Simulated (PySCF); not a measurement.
# Solver options tried on SrCd, part 2 of 2

PySCF 2.14.0; each run moves one setting of the base script, with the edits that it forces. The steps go on from the part before.

### Step 6. Damping 0.95

Run 4 changes damping: none → 0.95.

Input file input.py:

```python
from pyscf import gto, dft

mol = gto.M(
    atom='Sr 0 0 0; Cd 0 0 3.11',
    basis='crenbl',
    ecp={'Sr': 'crenbl', 'Cd': 'crenbl'},
    charge=0,
    spin=0,
    verbose=4,
)
mf = dft.RKS(mol, xc='mn15')
mf.damp = 0.95
mf.diis_start_cycle = 8
mf.kernel()
mf.dip_moment()
print('orbital energies (hartree):', mf.mo_energy[..., max(0, mol.nelec[1]-3):mol.nelec[0]+3].round(4))
```

Command:

```console
$ OMP_NUM_THREADS=1 python input.py
```

The program printed:

```text
[... 23 set-up lines left out, the same as in an earlier log ...]
damping factor = 0.95
[... 2 set-up lines left out, the same as in an earlier log ...]
diis_start_cycle = 8
[... 24 set-up lines left out, the same as in an earlier log ...]
init E= -159.358107687224
  HOMO = -0.422792559918151  LUMO = -0.378260231536359  gap/eV = 1.21179
cycle= 1 E= -195.574345402462  delta_E= -36.2  |g|= 3.53  |ddm|= 12.8
  HOMO = -0.396357035382064  LUMO = -0.344958733133281  gap/eV = 1.39862
cycle= 2 E= -195.849743367825  delta_E= -0.275  |g|= 3.18  |ddm|= 0.669
  HOMO = -0.373840632514074  LUMO = -0.31550613942139  gap/eV = 1.58736
cycle= 3 E= -196.081674395007  delta_E= -0.232  |g|= 2.86  |ddm|= 0.624
  HOMO = -0.35469155417198  LUMO = -0.289558696436384  gap/eV = 1.77236
cycle= 4 E= -196.272968702687  delta_E= -0.191  |g|= 2.57  |ddm|= 0.566
  HOMO = -0.338320004281506  LUMO = -0.266743741395649  gap/eV = 1.94769
cycle= 5 E= -196.427918493907  delta_E= -0.155  |g|=  2.3  |ddm|= 0.499
  HOMO = -0.324175818374324  LUMO = -0.246678882585298  gap/eV = 2.10880
cycle= 6 E= -196.551926083577  delta_E= -0.124  |g|= 2.06  |ddm|= 0.431
  HOMO = -0.311797722545164  LUMO = -0.228997588503651  gap/eV = 2.25311
cycle= 7 E= -196.650560596804  delta_E= -0.0986  |g|= 1.85  |ddm|= 0.369
  HOMO = -0.109569222508862  LUMO = -0.0206702015361739  gap/eV = 2.41907
cycle= 8 E= -196.220960796789  delta_E= 0.43  |g|= 2.67  |ddm|= 4.76
  HOMO = -0.203682828414371  LUMO = -0.162687192758412  gap/eV = 1.11555
cycle= 9 E= -195.754930565617  delta_E= 0.466  |g|= 3.31  |ddm|= 6.27
  HOMO = -0.140362991090907  LUMO = -0.0352005931741259  gap/eV = 2.86161
cycle= 10 E= -197.030086106274  delta_E= -1.28  |g|= 0.142  |ddm|= 4.71
  HOMO = -0.152539121171865  LUMO = -0.0460432661270551  gap/eV = 2.89790
cycle= 11 E= -197.03270679427  delta_E= -0.00262  |g|= 0.042  |ddm|= 0.526
  HOMO = -0.157455315576263  LUMO = -0.0430571466996004  gap/eV = 3.11293
cycle= 12 E= -197.033945277549  delta_E= -0.00124  |g|= 0.00965  |ddm|= 0.257
  HOMO = -0.15735073374994  LUMO = -0.0440248361444537  gap/eV = 3.08375
cycle= 13 E= -197.033999455285  delta_E= -5.42e-05  |g|= 0.000698  |ddm|= 0.0435
  HOMO = -0.157435494607364  LUMO = -0.0439131307118001  gap/eV = 3.08910
cycle= 14 E= -197.034000027424  delta_E= -5.72e-07  |g|= 0.000254  |ddm|= 0.00682
  HOMO = -0.157470401624431  LUMO = -0.0439793829871707  gap/eV = 3.08825
cycle= 15 E= -197.034000106076  delta_E= -7.87e-08  |g|= 8.29e-05  |ddm|= 0.00304
  HOMO = -0.157473181124703  LUMO = -0.0439664901250032  gap/eV = 3.08867
cycle= 16 E= -197.034000112849  delta_E= -6.77e-09  |g|= 1.82e-05  |ddm|= 0.000951
  HOMO = -0.15747565809012  LUMO = -0.043968834778762  gap/eV = 3.08868
cycle= 17 E= -197.034000113426  delta_E= -5.77e-10  |g|= 4.11e-06  |ddm|= 0.000399
  HOMO = -0.15747617683291  LUMO = -0.0439686693622735  gap/eV = 3.08870
Extra cycle  E= -197.034000113446  delta_E= -2e-11  |g|= 2.86e-06  |ddm|= 6.33e-05
converged SCF energy = -197.034000113446
Dipole moment(X, Y, Z, Debye):  0.00000, -0.00000, -0.28997
orbital energies (hartree): [-0.5479 -0.2961 -0.1575 -0.044  -0.044  -0.0271]
```

It took 5.3 s on 1 thread of Arm Neoverse V2, shared host.

Outcome: E(SCF) = -197.034000 Eh (no change), 17 cycles, μ = 0.29 D.

The script also starts DIIS later, which adds to the count of cycles.

### Step 7. DIIS space 20

Run 5 changes DIIS space: default → 20.

Input file input.py:

```python
from pyscf import gto, dft

mol = gto.M(
    atom='Sr 0 0 0; Cd 0 0 3.11',
    basis='crenbl',
    ecp={'Sr': 'crenbl', 'Cd': 'crenbl'},
    charge=0,
    spin=0,
    verbose=4,
)
mf = dft.RKS(mol, xc='mn15')
mf.diis_space = 20
mf.kernel()
mf.dip_moment()
print('orbital energies (hartree):', mf.mo_energy[..., max(0, mol.nelec[1]-3):mol.nelec[0]+3].round(4))
```

Command:

```console
$ OMP_NUM_THREADS=1 python input.py
```

The program printed:

```text
[... 27 set-up lines left out, the same as in an earlier log ...]
diis_space = 20
[... 23 set-up lines left out, the same as in an earlier log ...]
init E= -159.358107687224
  HOMO = -0.422792559918151  LUMO = -0.378260231536359  gap/eV = 1.21179
cycle= 1 E= -195.574345402462  delta_E= -36.2  |g|= 3.53  |ddm|= 12.8

WARN: HOMO 0.0852413881016571 == LUMO 0.0852413881016607

cycle= 2 E= -160.116596016382  delta_E= 35.5  |g|= 7.01  |ddm|= 36.4
  HOMO = -0.555611594917945  LUMO = -0.504150180026906  gap/eV = 1.40034
cycle= 3 E= -195.426046070926  delta_E= -35.3  |g|= 2.78  |ddm|=   37
  HOMO = -0.266930775590496  LUMO = -0.183516422022535  gap/eV = 2.26982
cycle= 4 E= -196.280688783537  delta_E= -0.855  |g|= 1.54  |ddm|= 3.18
  HOMO = -0.0899269445409505  LUMO = -0.0100378302183295  gap/eV = 2.17389
cycle= 5 E= -196.983022432967  delta_E= -0.702  |g|= 0.261  |ddm|= 5.18
  HOMO = -0.130408192633354  LUMO = -0.0430751608958506  gap/eV = 2.37645
cycle= 6 E= -197.025404424341  delta_E= -0.0424  |g|= 0.0913  |ddm|= 1.82
  HOMO = -0.156363579216976  LUMO = -0.0427089734141596  gap/eV = 3.09270
cycle= 7 E= -197.033701361319  delta_E= -0.0083  |g|= 0.0186  |ddm|= 0.567
  HOMO = -0.158409178763784  LUMO = -0.0444767957152119  gap/eV = 3.10026
cycle= 8 E= -197.033994030893  delta_E= -0.000293  |g|= 0.00312  |ddm|= 0.137
  HOMO = -0.157548402469577  LUMO = -0.0441706669808116  gap/eV = 3.08517
cycle= 9 E= -197.033999340144  delta_E= -5.31e-06  |g|= 0.00077  |ddm|= 0.0265
  HOMO = -0.157458590483254  LUMO = -0.043943680640448  gap/eV = 3.08890
cycle= 10 E= -197.034000027754  delta_E= -6.88e-07  |g|= 0.000225  |ddm|= 0.00934
  HOMO = -0.157482974519012  LUMO = -0.0439750582708978  gap/eV = 3.08871
cycle= 11 E= -197.034000109308  delta_E= -8.16e-08  |g|= 6.17e-05  |ddm|= 0.0035
  HOMO = -0.157479709545611  LUMO = -0.0439696571890081  gap/eV = 3.08877
cycle= 12 E= -197.03400011326  delta_E= -3.95e-09  |g|= 1.17e-05  |ddm|= 0.000844
  HOMO = -0.157476824773873  LUMO = -0.0439692100461616  gap/eV = 3.08870
cycle= 13 E= -197.034000113445  delta_E= -1.85e-10  |g|= 2.29e-06  |ddm|= 0.000211
  HOMO = -0.157476582376232  LUMO = -0.0439690402835182  gap/eV = 3.08870
Extra cycle  E= -197.034000113449  delta_E= -4.58e-12  |g|= 2.44e-06  |ddm|= 3.14e-05
converged SCF energy = -197.034000113449
Dipole moment(X, Y, Z, Debye): -0.00000, -0.00000, -0.29001
orbital energies (hartree): [-0.5479 -0.2961 -0.1575 -0.044  -0.044  -0.0271]
```

Wall time 4.4 s (1 thread of Arm Neoverse V2, shared host).

Outcome: E(SCF) = -197.034000 Eh (no change), 13 cycles, μ = 0.29 D.

### Step 8. Smearing width 0.01 hartree

Run 6 changes smearing width: none → 0.01 hartree.

Input file input.py:

```python
from pyscf import gto, dft, scf

mol = gto.M(
    atom='Sr 0 0 0; Cd 0 0 3.11',
    basis='crenbl',
    ecp={'Sr': 'crenbl', 'Cd': 'crenbl'},
    charge=0,
    spin=0,
    verbose=4,
)
mf = dft.RKS(mol, xc='mn15')
mf = scf.addons.smearing_(mf, sigma=0.01, method='fermi')
mf.kernel()
mf.dip_moment()
print('orbital energies (hartree):', mf.mo_energy[..., max(0, mol.nelec[1]-3):mol.nelec[0]+3].round(4))
```

Command:

```console
$ OMP_NUM_THREADS=1 python input.py
```

The program printed:

```text
[... 20 set-up lines left out, the same as in an earlier log ...]
******** <class 'pyscf.scf.smearing.SmearingRKS'> ********
method = SmearingRKS
[... 29 set-up lines left out, the same as in an earlier log ...]
init E= -159.358107687224
    sigma = 0.01  Optimized mu = -0.404374449905  entropy = 1.79690023751
    Total E(T) = -195.528946491753  Free energy = -195.546915494129  E0 = -195.537930992941
cycle= 1 E= -195.528946491753  delta_E= -36.2  |g|= 2.59  |ddm|= 12.8
    sigma = 0.01  Optimized mu = 0.0844261691438  entropy = 4.44005914541
    Total E(T) = -159.937742664397  Free energy = -159.982143255852  E0 = -159.959942960125
cycle= 2 E= -159.937742664397  delta_E= 35.6  |g|= 9.23  |ddm|= 33.1
    sigma = 0.01  Optimized mu = -0.548286839504  entropy = 1.98475968486
    Total E(T) = -195.3105503667  Free energy = -195.330397963549  E0 = -195.320474165125
cycle= 3 E= -195.3105503667  delta_E= -35.4  |g|= 2.79  |ddm|= 33.7
    sigma = 0.01  Optimized mu = -0.263306835364  entropy = 0.876457241374
    Total E(T) = -196.179525934353  Free energy = -196.188290506767  E0 = -196.18390822056
cycle= 4 E= -196.179525934353  delta_E= -0.869  |g|= 1.47  |ddm|= 2.94
    sigma = 0.01  Optimized mu = -0.0538577346496  entropy = 0.592779571041
    Total E(T) = -196.99432120562  Free energy = -197.000249001331  E0 = -196.997285103475
cycle= 5 E= -196.99432120562  delta_E= -0.815  |g|= 0.277  |ddm|=  5.1
    sigma = 0.01  Optimized mu = -0.10141003104  entropy = 0.366489643793
    Total E(T) = -197.01878420284  Free energy = -197.022449099277  E0 = -197.020616651059
cycle= 6 E= -197.01878420284  delta_E= -0.0245  |g|= 0.13  |ddm|= 1.51
    sigma = 0.01  Optimized mu = -0.10698692732  entropy = 0.132988587422
    Total E(T) = -197.032557229093  Free energy = -197.033887114968  E0 = -197.033222172031
cycle= 7 E= -197.032557229093  delta_E= -0.0138  |g|= 0.0242  |ddm|= 0.633
    sigma = 0.01  Optimized mu = -0.105571576359  entropy = 0.137510605542
    Total E(T) = -197.032822154339  Free energy = -197.034197260395  E0 = -197.033509707367
cycle= 8 E= -197.032822154339  delta_E= -0.000265  |g|= 0.00395  |ddm|= 0.134
    sigma = 0.01  Optimized mu = -0.104952176321  entropy = 0.14028955985
    Total E(T) = -197.032801570913  Free energy = -197.034204466512  E0 = -197.033503018712
cycle= 9 E= -197.032801570913  delta_E= 2.06e-05  |g|= 0.00072  |ddm|= 0.029
    sigma = 0.01  Optimized mu = -0.104760531611  entropy = 0.139575799631
    Total E(T) = -197.032809498314  Free energy = -197.03420525631  E0 = -197.033507377312
cycle= 10 E= -197.032809498314  delta_E= -7.93e-06  |g|= 0.000349  |ddm|= 0.00976
    sigma = 0.01  Optimized mu = -0.104802336938  entropy = 0.139644408799
    Total E(T) = -197.032808927965  Free energy = -197.034205372053  E0 = -197.033507150009
cycle= 11 E= -197.032808927965  delta_E= 5.7e-07  |g|= 8.83e-05  |ddm|= 0.00402
    sigma = 0.01  Optimized mu = -0.104798873214  entropy = 0.139620973806
    Total E(T) = -197.032809168112  Free energy = -197.03420537785  E0 = -197.033507272981
cycle= 12 E= -197.032809168112  delta_E= -2.4e-07  |g|= 1.54e-05  |ddm|= 0.000867
    sigma = 0.01  Optimized mu = -0.104795962865  entropy = 0.139633641089
    Total E(T) = -197.032809041826  Free energy = -197.034205378237  E0 = -197.033507210032
cycle= 13 E= -197.032809041826  delta_E= 1.26e-07  |g|= 1.63e-06  |ddm|= 0.000286
    sigma = 0.01  Optimized mu = -0.104795598324  entropy = 0.13963434981
    Total E(T) = -197.032809034748  Free energy = -197.034205378246  E0 = -197.033507206497
cycle= 14 E= -197.032809034748  delta_E= 7.08e-09  |g|= 6.07e-07  |ddm|= 4.7e-05
    sigma = 0.01  Optimized mu = -0.104795578225  entropy = 0.139634742464
    Total E(T) = -197.032809030822  Free energy = -197.034205378246  E0 = -197.033507204534
cycle= 15 E= -197.032809030822  delta_E= 3.93e-09  |g|= 1.15e-07  |ddm|= 6.21e-06
    sigma = 0.01  Optimized mu = -0.104795601625  entropy = 0.139634793009
    Total E(T) = -197.032809030316  Free energy = -197.034205378246  E0 = -197.033507204281
cycle= 16 E= -197.032809030316  delta_E= 5.05e-10  |g|= 3.19e-08  |ddm|= 1.64e-06
    sigma = 0.01  Optimized mu = -0.104795602157  entropy = 0.139634823628
    Total E(T) = -197.03280903001  Free energy = -197.034205378246  E0 = -197.033507204128
Extra cycle  E= -197.03280903001  delta_E= 3.06e-10  |g|= 2.45e-08  |ddm|= 5.99e-07
converged SCF energy = -197.03280903001
Dipole moment(X, Y, Z, Debye):  0.00000, -0.00000, -0.31092
orbital energies (hartree): [-0.5479 -0.2962 -0.1574 -0.0443 -0.0443 -0.0272]
```

It took 5.5 s on 1 thread of Arm Neoverse V2, shared host.

Outcome: E(SCF) = -197.032809 Eh (+0.0324 eV from the base), μ = 0.31 D.

The energy is that at the smeared occupations, without the entropy term.

### Step 9. Comparison

This closing draws on all 2 parts.

| run | E(SCF) (hartree) | from base (eV) | cycles | gap (eV) | SCF dipole (D) |
| --- | --- | --- | --- | --- | --- |
| base | -197.034000 | 0 | 13 | 3.09 | 0.29 |
| convergence threshold 0.001 hartree | -197.033998 | 0.0000 | 8 | 3.09 | 0.29 |
| point-group symmetry on | -197.034000 | 0.0000 | 13 | 3.09 | 0.29 |
| initial guess atom | -197.034000 | 0.0000 | 9 | 3.09 | 0.29 |
| damping 0.95 | -197.034000 | 0.0000 | 17 | 3.09 | 0.29 |
| DIIS space 20 | -197.034000 | 0.0000 | 13 | 3.09 | 0.29 |
| smearing width 0.01 hartree | -197.032809 | +0.0324 | 16 | n/a | 0.31 |

Wall time on 1 thread of Arm Neoverse V2, shared host, start-up included: base 4.1 s; convergence threshold 0.001 hartree 3.1 s; point-group symmetry on 4.4 s; initial guess atom 3.2 s; damping 0.95 5.3 s; DIIS space 20 4.4 s; smearing width 0.01 hartree 5.5 s.

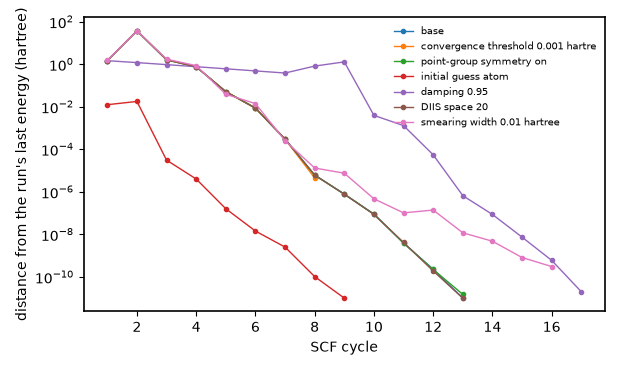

Convergence of the SCF energy, run by run.

What this shows: With convergence threshold 0.001 hartree or point-group symmetry on or initial guess atom or damping 0.95 or DIIS space 20 the SCF ends at the base energy. The base needs 13 cycles and the run with initial guess atom needs 9.
